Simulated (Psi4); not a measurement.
## SiN2H5: single-point calculation

- system: SiN2H5, multiplicity 4, SMILES N[SiH]N
- method: MP2/cc-pVDZ-DK, UHF, sfX2C (Psi4 1.11)

The geometry is that of the parent species in another charge or spin state. The geometry comes from this level: PBE0-D4/def2-TZVP.

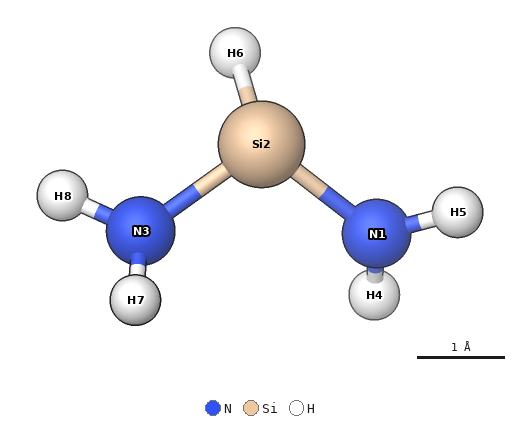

The input geometry (ball-and-stick view, seen at a tilt; atoms are numbered from 1 in the order of the input). Bond lengths as drawn: H–N 1.00 to 1.01 Å, H–Si 1.50 Å and N–Si 1.71 to 1.72 Å.

Input (job.dat):
```
memory 1600 MB

molecule {
  0 4
  N     -1.027000     0.622100    -0.768300
  Si     0.527700     0.579900    -0.050700
  N      0.789500    -1.052600     0.425100
  H     -1.817900     0.144500    -0.364600
  H     -1.296600     1.349400    -1.406800
  H      0.716400     1.354100     1.225100
  H      0.730800    -1.794000    -0.255200
  H      1.468900    -1.260500     1.139500
  units angstrom
  symmetry c1
}

set globals {
  basis           cc-pVDZ-DK
  reference       uhf
  puream          true
  scf_type        df
  num_frozen_docc 7
  maxiter         100
  relativistic    x2c
}

E, wfn = energy("mp2", return_wfn=True)
print_variables()
```

Hardware: 1 thread of Intel Xeon (Granite Rapids), 16 GiB of memory available, shared host.

Run as:
```bash
psi4 job.dat job.out -n 1
```

The program's output:
```
Psi4 1.11 release

Relativistic analytic gradients are not implemented yet, re-routing to finite differences.

   => Loading Basis Set <=

    Name: CC-PVDZ-DK
    Role: ORBITAL
    Keyword: BASIS

         ---------------------------------------------------------
                                   SCF
                              UHF Reference
                        1 Threads,   1525 MiB Core
         ---------------------------------------------------------

  ==> Geometry <==

    Molecular point group: c1
    Full point group: C1

    Geometry (in Angstrom), charge = 0, multiplicity = 4:

       Center              X                  Y                   Z               Mass
    ------------   -----------------  -----------------  -----------------  -----------------
         N           -1.211158251002     0.458432014943    -0.671881969493    14.003074004430
         SI           0.343541748998     0.416232014943     0.045718030507    27.976926534650
         N            0.605341748998    -1.216267985057     0.521518030507    14.003074004430
         H           -2.002058251002    -0.019167985057    -0.268181969493     1.007825032230
         H           -1.480758251002     1.185732014943    -1.310381969493     1.007825032230
         H            0.532241748998     1.190432014943     1.321518030507     1.007825032230
         H            0.546641748998    -1.957667985057    -0.158781969493     1.007825032230
         H            1.284741748998    -1.424167985057     1.235918030507     1.007825032230

  Running in c1 symmetry.

  Rotational constants: A =      0.74426  B =      0.24165  C =      0.19226 [cm^-1]
  Rotational constants: A =  22312.49190  B =   7244.37708  C =   5763.74222 [MHz]
  Nuclear repulsion =  111.028710907775093

  Charge       = 0
  Multiplicity = 4
  Electrons    = 33
  Nalpha       = 18
  Nbeta        = 15

  ==> Algorithm <==

  SCF Algorithm Type is DF.
  DIIS enabled.
  MOM disabled.
  Fractional occupation disabled.
  Guess Type is SAD.
  Energy threshold   = 1.00e-08
  Density threshold  = 1.00e-08
  Integral threshold = 1.00e-12

  ==> Primary Basis <==

  Basis Set: CC-PVDZ-DK
    Blend: CC-PVDZ-DK
    Number of shells: 35
    Number of basis functions: 71
    Number of Cartesian functions: 74
    Spherical Harmonics?: true
    Max angular momentum: 2

   => Loading Basis Set <=

    Name: (CC-PVDZ-DK AUX)
    Role: JKFIT
    Keyword: DF_BASIS_SCF

   => Loading Basis Set <=

    Name: (CC-PVDZ-DK AUX)
    Role: DECON
    Keyword: BASIS_RELATIVISTIC

  ==> Integral Setup <==

  DFHelper Memory: AOs need 0.016 GiB; user supplied 1.118 GiB.
  SCF_SUBTYPE=INCORE selected. In-core MEM_DF algorithm will be used.
  Using in-core AOs.

  ==> MemDFJK: Density-Fitted J/K Matrices <==

    J tasked:                   Yes
    K tasked:                   Yes
    wK tasked:                   No
    Memory [MiB]:              1144
    Algorithm:                 Core
    Schwarz Cutoff:           1E-12
    Mask sparsity (%):       0.0000
    Fitting Condition:        1E-10

   => Auxiliary Basis Set <=

  Basis Set: (CC-PVDZ-DK AUX)
    Blend: DEF2-UNIVERSAL-JKFIT
    Number of shells: 118
    Number of basis functions: 372
    Number of Cartesian functions: 441
    Spherical Harmonics?: true
    Max angular momentum: 4

 OEINTS: Using relativistic (X2C) overlap, kinetic, and potential integrals.
         ------------------------------------------------------------
         Spin-Free X2C Integrals at the One-Electron Level (SFX2C-1e)
         ------------------------------------------------------------

  ==> X2C Options <==

    Computational Basis: CC-PVDZ-DK
    X2C Basis: (CC-PVDZ-DK AUX)
    The X2C Hamiltonian will be computed in the X2C Basis

    Comparing only 71 out of 128 elements of H_Dirac

    The 1-norm of |H_X2C - H_Dirac| is: 62.520257929901

    WARNING: The X2C and Dirac Hamiltonians have substatially different eigenvalues!
             This is probably caused by the recontraction of the basis set.

  Minimum eigenvalue in the overlap matrix is 1.4257217996E-02.
  Reciprocal condition number of the overlap matrix is 3.1355244645E-03.
    Using symmetric orthogonalization.

  ==> Pre-Iterations <==

  SCF Guess: Superposition of Atomic Densities via on-the-fly atomic UHF (no occupation information).

   -------------------------
    Irrep   Nso     Nmo
   -------------------------
     A         71      71
   -------------------------
    Total      71      71
   -------------------------

  ==> Iterations <==

                           Total Energy        Delta E     RMS |[F,P]|

   @DF-UHF iter SAD:  -400.62706112807655   -4.00627e+02   0.00000e+00
   @DF-UHF iter   1:  -400.99992012382540   -3.72859e-01   6.56591e-03 ADIIS/DIIS
   @DF-UHF iter   2:  -401.10892191042660   -1.09002e-01   3.71512e-03 ADIIS/DIIS
   @DF-UHF iter   3:  -401.14770264822539   -3.87807e-02   1.02870e-03 ADIIS/DIIS
   @DF-UHF iter   4:  -401.16083098108390   -1.31283e-02   5.29240e-04 ADIIS/DIIS
   @DF-UHF iter   5:  -401.16665928394116   -5.82830e-03   3.99888e-04 ADIIS/DIIS
   @DF-UHF iter   6:  -401.17173547289474   -5.07619e-03   2.69419e-04 ADIIS/DIIS
   @DF-UHF iter   7:  -401.17385281388033   -2.11734e-03   2.16505e-04 ADIIS/DIIS
   @DF-UHF iter   8:  -401.17678945386518   -2.93664e-03   1.70530e-04 ADIIS/DIIS
   @DF-UHF iter   9:  -401.17857378134136   -1.78433e-03   1.27999e-04 ADIIS/DIIS
   @DF-UHF iter  10:  -401.18020477854515   -1.63100e-03   6.12658e-05 DIIS
   @DF-UHF iter  11:  -401.18027757504564   -7.27965e-05   5.48574e-05 DIIS
   @DF-UHF iter  12:  -401.18041669429664   -1.39119e-04   3.09874e-05 DIIS
   @DF-UHF iter  13:  -401.18042295758789   -6.26329e-06   8.95642e-06 DIIS
   @DF-UHF iter  14:  -401.18042502609205   -2.06850e-06   3.02808e-06 DIIS
   @DF-UHF iter  15:  -401.18042519416599   -1.68074e-07   2.98559e-06 DIIS
   @DF-UHF iter  16:  -401.18042537918541   -1.85019e-07   1.04178e-06 DIIS
   @DF-UHF iter  17:  -401.18042542779659   -4.86112e-08   6.88918e-07 DIIS
   @DF-UHF iter  18:  -401.18042544507318   -1.72766e-08   2.94029e-07 DIIS
   @DF-UHF iter  19:  -401.18042544841012   -3.33694e-09   1.59345e-07 DIIS
   @DF-UHF iter  20:  -401.18042544909861   -6.88487e-10   6.84527e-08 DIIS
   @DF-UHF iter  21:  -401.18042544919939   -1.00783e-10   3.13410e-08 DIIS
   @DF-UHF iter  22:  -401.18042544921803   -1.86446e-11   1.27037e-08 DIIS
   @DF-UHF iter  23:  -401.18042544922139   -3.35376e-12   4.90052e-09 DIIS
  Energy and wave function converged.

  ==> Post-Iterations <==

   @Spin Contamination Metric:   1.212399367E-02
   @S^2 Expected:                3.750000000E+00
   @S^2 Observed:                3.762123994E+00
   @S   Expected:                1.500000000E+00
   @S   Observed:                1.500000000E+00

    Orbital Energies [Eh]
    ---------------------

    Alpha Occupied:

       1A    -68.984734     2A    -15.688390     3A    -15.563396
       4A     -6.195718     5A     -4.278675     6A     -4.273322
       7A     -4.270469     8A     -1.307982     9A     -1.153899
      10A     -0.789549    11A     -0.762842    12A     -0.680341
      13A     -0.638552    14A     -0.628764    15A     -0.525743
      16A     -0.471437    17A     -0.327047    18A     -0.089475

    Alpha Virtual:

      19A      0.144059    20A      0.184339    21A      0.188884
      22A      0.217482    23A      0.242193    24A      0.257111
      25A      0.402934    26A      0.432422    27A      0.462282
      28A      0.506137    29A      0.527766    30A      0.570248
      31A      0.588712    32A      0.710149    33A      0.739108
      34A      0.788359    35A      0.865579    36A      0.902536
      37A      0.921790    38A      0.941221    39A      0.991185
      40A      1.038620    41A      1.052324    42A      1.132408
      43A      1.207017    44A      1.238981    45A      1.340590
      46A      1.359929    47A      1.413304    48A      1.514312
      49A      1.601795    50A      1.708183    51A      1.752951
      52A      1.816803    53A      1.852417    54A      1.895517
      55A      1.978820    56A      2.045079    57A      2.163063
      58A      2.202435    59A      2.273524    60A      2.296146
      61A      2.330823    62A      2.428446    63A      2.457971
      64A      2.593678    65A      2.607808    66A      2.697216
      67A      2.768173    68A      3.052225    69A      3.118392
      70A      3.210694    71A      3.303299

    Beta Occupied:

       1A    -68.979203     2A    -15.641154     3A    -15.556927
       4A     -6.187085     5A     -4.268660     6A     -4.267823
       7A     -4.258591     8A     -1.159285     9A     -1.126561
      10A     -0.738920    11A     -0.719657    12A     -0.666166
      13A     -0.596662    14A     -0.500943    15A     -0.415466

    Beta Virtual:

      16A      0.010176    17A      0.083745    18A      0.179274
      19A      0.190788    20A      0.242299    21A      0.251948
      22A      0.264397    23A      0.273105    24A      0.288494
      25A      0.437446    26A      0.485040    27A      0.490849
      28A      0.548344    29A      0.555534    30A      0.622247
      31A      0.636197    32A      0.753487    33A      0.790382
      34A      0.818304    35A      0.888927    36A      0.928876
      37A      0.960303    38A      1.010160    39A      1.035112
      40A      1.081309    41A      1.120921    42A      1.172619
      43A      1.218911    44A      1.259616    45A      1.383835
      46A      1.414725    47A      1.425041    48A      1.530874
      49A      1.636596    50A      1.719786    51A      1.763630
      52A      1.839466    53A      1.864237    54A      1.899885
      55A      1.998528    56A      2.049973    57A      2.183244
      58A      2.263807    59A      2.298347    60A      2.326841
      61A      2.337935    62A      2.498207    63A      2.528585
      64A      2.610438    65A      2.623390    66A      2.732026
      67A      2.775748    68A      3.086779    69A      3.122834
      70A      3.234122    71A      3.307281

    Final Occupation by Irrep:
              A
    DOCC [    15 ]
    SOCC [     3 ]
    NA   [    18 ]
    NB   [    15 ]

  @DF-UHF Final Energy:  -401.18042544922139

   => Energetics <=

    Nuclear Repulsion Energy =            111.0287109077750927
    One-Electron Energy =                -772.7048373732477557
    Two-Electron Energy =                 260.4957010162512461
    Total Energy =                       -401.1804254492213886

  UHF NO Occupations:
  HONO-2 :   16  A 1.0000000
  HONO-1 :   17  A 1.0000000
  HONO-0 :   18  A 1.0000000
  LUNO+0 :   19  A 0.0025776
  LUNO+1 :   20  A 0.0017573
  LUNO+2 :   21  A 0.0008590
  LUNO+3 :   22  A 0.0004184

Computation Completed

Properties will be evaluated at   0.000000,   0.000000,   0.000000 [a0]

Properties computed using the SCF density matrix

 Multipole Moments:

 ------------------------------------------------------------------------------------
     Multipole            Electronic (a.u.)      Nuclear  (a.u.)        Total (a.u.)
 ------------------------------------------------------------------------------------

 L = 1.  Multiply by 2.5417464519 to convert [e a0] to [Debye]
 Dipole X            :          1.5331040           -1.0399584            0.4931456
 Dipole Y            :          0.2412901           -0.9494806           -0.7081906
 Dipole Z            :         -0.6754031            0.7702429            0.0948399
 Magnitude           :                                                    0.8681711

 ------------------------------------------------------------------------------------

	total time  =          1 seconds =       0.02 minutes

  //>>>>>>>>>>>>>>>>>>>>>>>>>>>>>>>>>>>//
  //               DFMP2               //
  //<<<<<<<<<<<<<<<<<<<<<<<<<<<<<<<<<<<//

   => Loading Basis Set <=

    Name: (CC-PVDZ-DK AUX)
    Role: RIFIT
    Keyword: DF_BASIS_MP2

	 --------------------------------------------------------
	                          DF-MP2
	      2nd-Order Density-Fitted Moller-Plesset Theory
	              UMP2 Wavefunction,   1 Threads

	 --------------------------------------------------------

	 --------------------------------------------------------
	                 NBF =    71, NAUX =   729
	 --------------------------------------------------------
	   CLASS    FOCC     OCC    AOCC    AVIR     VIR    FVIR
	   ALPHA       7      18      11      53      53       0
	    BETA       7      15       8      56      56       0
	 --------------------------------------------------------

	-----------------------------------------------------------
	 ==================> DF-MP2 Energies <====================
	-----------------------------------------------------------
	 Reference Energy          =    -401.1804254492213886 [Eh]
	 Singles Energy            =      -0.0000000000000000 [Eh]
	 Same-Spin Energy          =      -0.1000017961704477 [Eh]
	 Opposite-Spin Energy      =      -0.3007105894435380 [Eh]
	 Correlation Energy        =      -0.4007123856139857 [Eh]
	 Total Energy              =    -401.5811378348353742 [Eh]
	-----------------------------------------------------------
	 ================> DF-SCS-MP2 Energies <==================
	-----------------------------------------------------------
	 SCS Same-Spin Scale       =       0.3333333333333333 [-]
	 SCS Opposite-Spin Scale   =       1.2000000000000000 [-]
	 SCS Same-Spin Energy      =      -0.0333339320568159 [Eh]
	 SCS Opposite-Spin Energy  =      -0.3608527073322456 [Eh]
	 SCS Correlation Energy    =      -0.3941866393890615 [Eh]
	 SCS Total Energy          =    -401.5746120886104222 [Eh]
	-----------------------------------------------------------

	total time  =          0 seconds =       0.00 minutes

  Variable Map:
  ----------------------------------------------------------------------------
  "CURRENT CORRELATION ENERGY"           =>      -0.400712385614
  "CURRENT ENERGY"                       =>    -401.581137834835
  "CURRENT REFERENCE ENERGY"             =>    -401.180425449221
  "CUSTOM SCS-MP2 CORRELATION ENERGY"    =>      -0.394186639389
  "CUSTOM SCS-MP2 TOTAL ENERGY"          =>    -401.574612088610
  "DD SOLVATION ENERGY"                  =>       0.000000000000
  "HF KINETIC ENERGY"                    =>     403.171180156772
  "HF POTENTIAL ENERGY"                  =>    -804.351605605993
  "HF TOTAL ENERGY"                      =>    -401.180425449221
  "HF VIRIAL RATIO"                      =>       1.995062259394
  "MP2 CORRELATION ENERGY"               =>      -0.400712385614
  "MP2 DOUBLES ENERGY"                   =>      -0.400712385614
  "MP2 OPPOSITE-SPIN CORRELATION ENERGY" =>      -0.300710589444
  "MP2 SAME-SPIN CORRELATION ENERGY"     =>      -0.100001796170
  "MP2 SINGLES ENERGY"                   =>      -0.000000000000
  "MP2 TOTAL ENERGY"                     =>    -401.581137834835
  "NUCLEAR REPULSION ENERGY"             =>     111.028710907775
  "ONE-ELECTRON ENERGY"                  =>    -772.704837373248
  "PCM POLARIZATION ENERGY"              =>       0.000000000000
  "PE ENERGY"                            =>       0.000000000000
  "SCF ITERATION ENERGY"                 =>    -401.180425449221
  "SCF ITERATIONS"                       =>      23.000000000000
  "SCF TOTAL ENERGY"                     =>    -401.180425449221
  "SCS-MP2 CORRELATION ENERGY"           =>      -0.394186639389
  "SCS-MP2 TOTAL ENERGY"                 =>    -401.574612088610
  "TWO-ELECTRON ENERGY"                  =>     260.495701016251

  Array Variable Map:
  ----------------------------------------------------------------------------
  "CURRENT DIPOLE"                       =>       0.493145596167 ... 0.094839874103 1 by 3
  "SCF DIPOLE"                           =>       0.493145596167 ... 0.094839874103 1 by 3
  "SCF TOTAL ENERGIES"                   =>    -400.627061128077 ... -401.180425449221 1 by 24

    Psi4 run time: 0:00:01.40
```

Key numbers:

| quantity | value |
| --- | --- |
| outcome | converged |
| total energy | −401.581138 hartree |
| SCF energy | −401.180425 hartree |
| MP2 energy | −401.581138 hartree |
| correlation energy | −0.400712 hartree |
| basis functions | 71 |
| ⟨S²⟩ | 3.762 |
| wall time | 2.1 s |
| peak memory | 0.28 GiB |
